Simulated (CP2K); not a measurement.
**CH3O (hydroxymethyl radical): GFN1-xTB**

What is the vertical ionisation energy of CH3O (hydroxymethyl radical) at GFN1-xTB? 

The calculation is run with CP2K 2026.2.

6 further runs of the same task are left out: 4 that didn't finish, 2 set aside as unsound or not needed.

## (1) The system as given

CH3O has 5 atoms, charge 0, and is taken as a doublet. As SMILES, `[CH2]O`. The shape is that of a PBE0-D4/def2-TZVP optimisation. This is one conformer, not always the lowest.

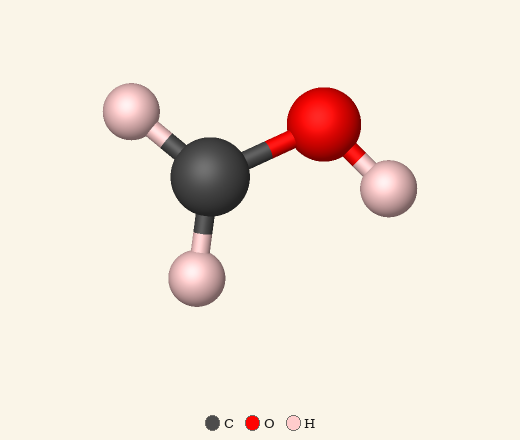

Viewed from a chosen angle; carbon dark grey, oxygen red, hydrogen pink.

## (2) A single-point energy at GFN1-xTB

Contents of run.inp:

```
&GLOBAL
  PROJECT run
  RUN_TYPE ENERGY
  PRINT_LEVEL MEDIUM
&END GLOBAL
&FORCE_EVAL
  METHOD QS
  &DFT
    MULTIPLICITY 2
    LSD T
    &QS
      METHOD XTB
      EPS_DEFAULT 1.0E-10
      &XTB
        GFN_TYPE 1
        CHECK_ATOMIC_CHARGES F
      &END XTB
    &END QS
    &POISSON
      PERIODIC NONE
      POISSON_SOLVER ANALYTIC
    &END POISSON
    &SCF
      SCF_GUESS ATOMIC
      EPS_SCF 1.0E-06
      MAX_SCF 150
      &DIAGONALIZATION
        ALGORITHM STANDARD
      &END DIAGONALIZATION
      &MIXING
        METHOD BROYDEN_MIXING
        ALPHA 0.4
        NBUFFER 8
      &END MIXING
    &END SCF
    &PRINT
      &MOMENTS
        PERIODIC F
        REFERENCE COM
        MAX_MOMENT 1
      &END MOMENTS
      &MO ON
        ENERGIES T
        OCCUPATION_NUMBERS T
        NDIGITS 6
        &EACH
          QS_SCF 0
        &END EACH
        ADD_LAST NUMERIC
      &END MO
      &HIRSHFELD OFF
      &END HIRSHFELD
    &END PRINT
  &END DFT
  &SUBSYS
    &CELL
      ABC 12.6 12.1 10.5
      PERIODIC NONE
    &END CELL
    &COORD
      C     -0.327200    -0.313600     0.020200
      O      0.269400     0.900700     0.120200
      H     -1.375200    -0.266500    -0.236200
      H      0.274300    -1.179600    -0.230000
      H      1.208500     0.785300     0.284400
    &END COORD
    &TOPOLOGY
      &CENTER_COORDINATES
      &END CENTER_COORDINATES
    &END TOPOLOGY
  &END SUBSYS
&END FORCE_EVAL
```

On the command line:

```console
$ OMP_NUM_THREADS=1 cp2k.psmp -i run.inp > run.out 2>&1
```

Standard output:

```text
CP2K| version string:                                       CP2K version 2026.2
[...]
 GLOBAL| Method name                                                        CP2K
[...]
 GLOBAL| Run type                                                         ENERGY
[...]
                             - Atoms:                                          5
[...]
                             - Spherical basis functions:                     14
[...]
 Number of electrons:                                                          7
[...]
     1 NoMix/Diag. 0.40E+00    0.0     0.46075209        -8.2780364218 -8.28E+00
[...]
    25 Broy./Diag. 0.40E+00    0.0     0.00000016        -8.3374645851 -2.20E-07
  *** SCF run converged in    25 steps ***
[...]
 TB_DIPOLE| Moment [Debye]          1.05971704      -1.02848734       0.16819141
 TB_DIPOLE| Derivative [a.u.]       0.00000000       0.00000000       0.00000000
[...]
 ENERGY| Total FORCE_EVAL ( QS ) energy [hartree]             -8.337464585094445
[...]
```

Run time: 0.32 s. Hardware: 1 thread of Arm Neoverse V2, shared host.

## (3) The singlet cation, same level

Contents of molecule.inp:

```
&FORCE_EVAL
    METHOD Quickstep
    &DFT
        CHARGE 1
        MULTIPLICITY 1
        &QS
            METHOD XTB
            EPS_DEFAULT 1.0E-10
            &XTB
                GFN_TYPE 1
                CHECK_ATOMIC_CHARGES F
            &END XTB
        &END QS
        &POISSON
            PERIODIC NONE
            POISSON_SOLVER ANALYTIC
        &END POISSON
        &SCF
            SCF_GUESS ATOMIC
            EPS_SCF 1.0E-06
            MAX_SCF 150
            &DIAGONALIZATION
                ALGORITHM STANDARD
            &END DIAGONALIZATION
            &MIXING
                METHOD BROYDEN_MIXING
                ALPHA 0.4
                NBUFFER 8
            &END MIXING
        &END SCF
        &PRINT
            &MOMENTS
                PERIODIC F
                REFERENCE COM
                MAX_MOMENT 1
            &END MOMENTS
            &MO ON
                ENERGIES T
                OCCUPATION_NUMBERS T
                NDIGITS 6
                &EACH
                    QS_SCF 0
                &END EACH
                ADD_LAST NUMERIC
            &END MO
            &HIRSHFELD OFF
            &END HIRSHFELD
        &END PRINT
    &END DFT
    &SUBSYS
        &CELL
            ABC [angstrom] 12.6 12.1 10.5
            PERIODIC NONE
        &END CELL
        &COORD
            C     -0.327200    -0.313600     0.020200
            O      0.269400     0.900700     0.120200
            H     -1.375200    -0.266500    -0.236200
            H      0.274300    -1.179600    -0.230000
            H      1.208500     0.785300     0.284400
        &END COORD
        &TOPOLOGY
            &CENTER_COORDINATES
            &END CENTER_COORDINATES
        &END TOPOLOGY
    &END SUBSYS
&END FORCE_EVAL

&GLOBAL
    PROJECT_NAME molecule
    RUN_TYPE ENERGY
    PRINT_LEVEL MEDIUM
&END GLOBAL
```

On the command line:

```console
$ OMP_NUM_THREADS=1 cp2k.psmp -i molecule.inp > molecule.out 2>&1
```

Standard output:

```text
CP2K| version string:                                       CP2K version 2026.2
[...]
 GLOBAL| Method name                                                        CP2K
[...]
 GLOBAL| Run type                                                         ENERGY
[...]
                             - Atoms:                                          5
[...]
                             - Spherical basis functions:                     14
[...]
 Number of electrons:                                                         12
[...]
     1 NoMix/Diag. 0.40E+00    0.0     1.67078295        -7.6537563806 -7.65E+00
[...]
    23 Broy./Diag. 0.40E+00    0.0     0.00000021        -7.8327595119 -1.27E-07
  *** SCF run converged in    23 steps ***
[...]
 TB_DIPOLE| Moment [Debye]          0.45381201      -2.98516841      -0.21172374
 TB_DIPOLE| Derivative [a.u.]       0.00000000       0.00000000       0.00000000
[...]
 ENERGY| Total FORCE_EVAL ( QS ) energy [hartree]             -7.832759511880530
[...]
```

Wall time 0.28 s (1 thread of Arm Neoverse V2, shared host).

## (4) Summary of results

At GFN1-xTB:

| quantity | value |
| --- | --- |
| doublet CH3O: total energy | -8.33746 Eh |
| doublet CH3O: dipole moment (from atomic charges alone) | 1.49 D |
| doublet CH3O: HOMO energy (highest over α and β) | -8.64 eV |
| doublet CH3O: dispersion energy | -1.51 kJ/mol |
| singlet cation: total energy | -7.83276 Eh |
| singlet cation: HOMO energy | -22.73 eV |
| singlet cation: dispersion energy | -1.51 kJ/mol |
| vertical ionisation energy (to the singlet cation) | 13.734 eV |

The vertical ionisation energy comes to 13.73 eV (1325 kJ/mol). Only the singlet of the ionised species was computed; a triplet could lie lower. xTB total energies overstate such differences by several eV unless an empirical shift is taken off; none is applied here. The dipole (doublet CH3O) comes from point charges on the atoms alone, without atomic dipoles, so it is partial.
